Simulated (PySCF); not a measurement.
# C$_{7}$H$_{15}$NSi: what the fields show

The calculation's input:

```
{"job": {"kind": "nmr", "xc": "PBE0", "basis": "pcSseg-1"}, "charge": 0, "multiplicity": 1}
C     -0.945069    -1.835724    -2.022236
C     -0.483064    -1.305048    -1.052073
C      0.020436    -0.597563     0.112514
C     -0.004181    -1.563111     1.306292
Si     1.868076    -0.094674    -0.191886
C      2.365727     1.159509     1.138548
N     -0.772680     0.609841     0.410300
C     -0.829615     1.527704    -0.708629
C     -2.114863     0.331072     0.887325
H     -1.324318    -2.325417    -2.869689
H     -0.979439    -2.033346     1.419651
H      0.725591    -2.355308     1.154861
H      0.241610    -1.028933     2.220871
H      2.675919    -1.319239    -0.091744
H      2.069852     0.431471    -1.548870
H      3.323992     1.611105     0.903603
H      2.458333     0.682493     2.109631
H      1.630317     1.952559     1.231102
H      0.176238     1.808190    -1.014516
H     -1.353201     2.430246    -0.391194
H     -1.352976     1.109055    -1.581288
H     -2.699610    -0.282452     0.185294
H     -2.633842     1.279014     1.028751
H     -2.074968    -0.171679     1.850911
```

Launched as:

```sh
OMP_NUM_THREADS=1 python probes_run.py task.json out
```

Geometry: GFN2-xTB.

These are results of PySCF, PBE0/pcSseg-1, SCF density, gas phase, non-relativistic, not measurements.

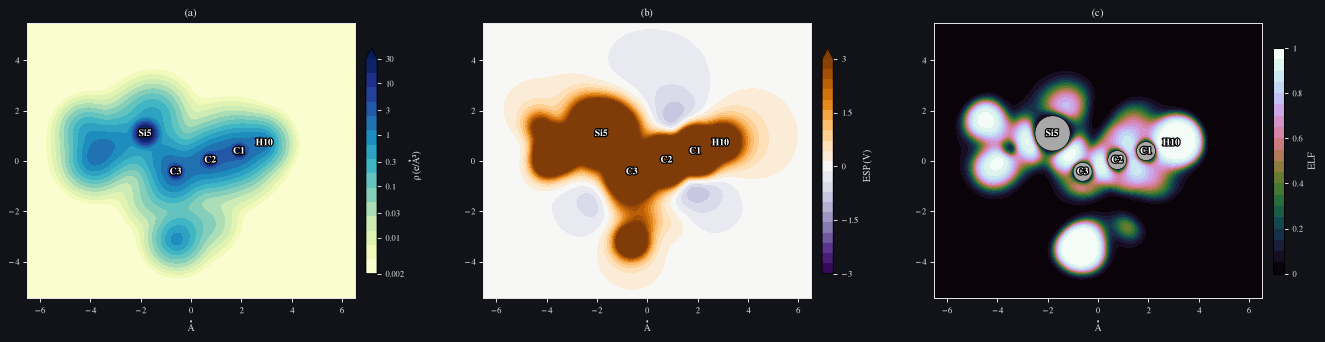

Figure 1. (a) electron density; (b) electrostatic potential; (c) ELF on the plane of atoms C2, C3 and Si5. Grey discs cover the atomic cores in the ELF map.

**Interpret the plot.**

The plane passes through C, Si and H nuclei. C–C (1.20 Å): the density is about 2.7 e/Å³ at the midpoint; the ELF peaks at about 0.85 between the atoms (a multiple bond). C–H (1.05 Å): ρ is about 2.1 e/Å³ halfway; the ELF climbs to about 1 towards the hydrogen, as it does in any bond to H (a covalent bond by its length). C–Si (1.94 Å): the density is about 0.89 e/Å³ at the midpoint; the ELF peaks at about 0.95 between the atoms; a shared electron pair. In this plane, outside the dense part of the molecule, the potential is most negative (−0.9 V) near C1.

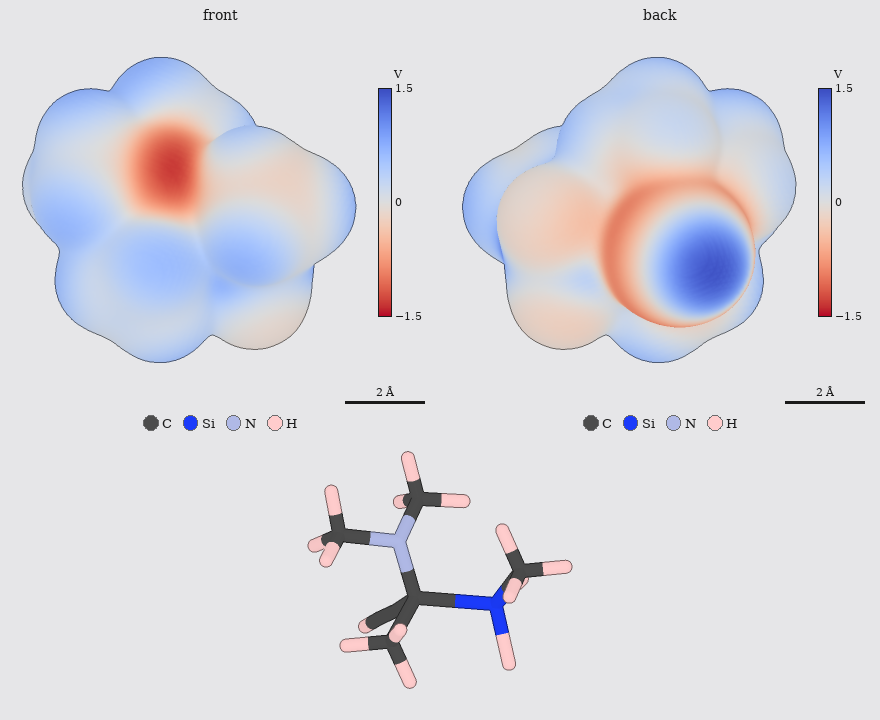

Figure 2. The electrostatic potential painted on the density surface at 0.002 e/bohr³, seen from the front and from behind; red is negative and blue positive. The bare structure is drawn below in the same view.

**Describe the electrostatic potential map.**

The most negative region (about −1.3 V) lies over N7, the most positive (about +1.4 V) over H10. N7 is a likely acceptor of a hydrogen bond.

**What dipole moment does the calculation give?**

Its dipole moment is 0.76 D.

Timing: the PBE0/pcSseg-1 NMR shielding run behind this (24 atoms in its input) took 2.1 min of wall time on one thread of Arm Neoverse N1, with a peak memory of 1.1 GiB. The host was shared, so the time is rough.
